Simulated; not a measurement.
# CHGeO2 (SMILES [O]1[CH]2[O][Ge+]12) (charge +1): what the fields show

```xyz
5

C    -1.9114    1.8439    0.8113
Ge    0.0674    1.1374   -0.2694
O    -1.7891    1.8795   -0.4701
O    -0.8983    1.4028    1.4726
H    -2.8433    2.1768    1.3204
```

Geometry: PBE-D3(BJ)/def2-SVP.

Computed with an electronic-structure code, isolated molecule in a Gaussian basis; Kohn-Sham density functional theory, functional PBE0.

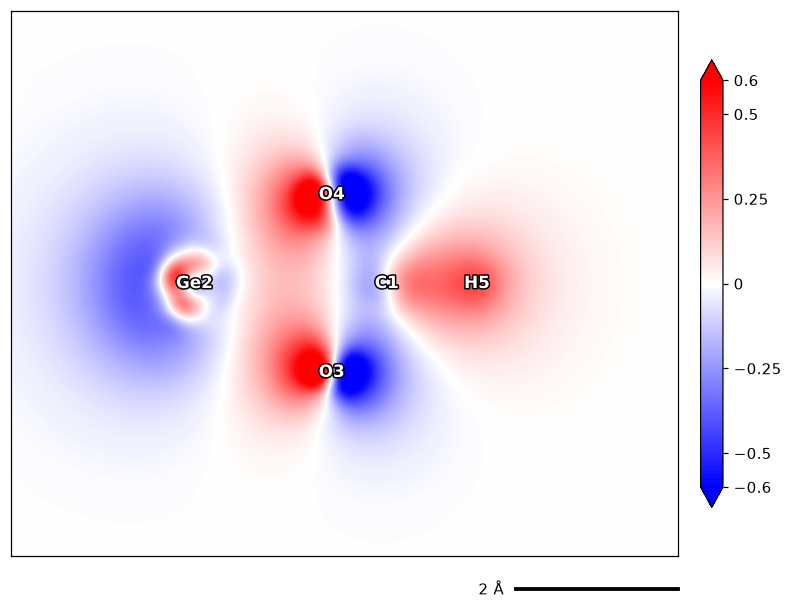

Figure 1. The HOMO on the molecular plane (values in Å⁻³ᐟ²; the overall sign is arbitrary).

### What is the character of this orbital?

It lies mainly on Ge2 (about 50 %), O3 (about 20 %), O4 (about 20 %), C1 (about 10 %) and H5 (about 5 %); it is symmetric in the molecular plane (an in-plane orbital: σ, lone-pair or in-plane π type). Its energy is −15.21 eV.

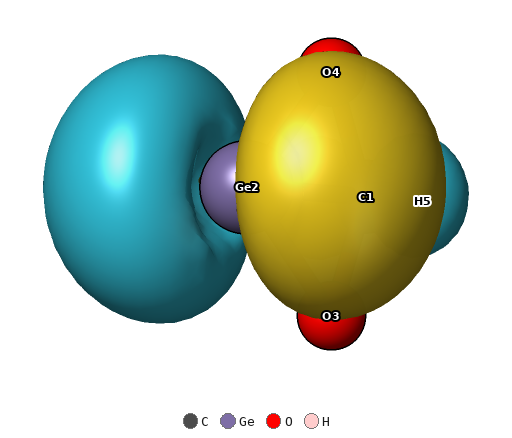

Figure 2. The LUMO at ±0.15 Å⁻³ᐟ² (yellow and cyan are the two phases), seen at an oblique angle.

### Where does this orbital lie, and at what energy?

It lies mainly on Ge2 (about 85 %) and C1 (about 10 %); it changes sign across the molecular plane (π type). Its energy is −9.44 eV.

The run behind this (5 atoms in its input) needed 6.6 s (wall time) on one thread of Arm Neoverse V2. The command was `dft run input.yaml --threads 1 --pin off --max-ram 2610MiB --events-out events.jsonl --progress --plain --runs-dir runs`. The host was shared, so the time is rough. The program was a development build.
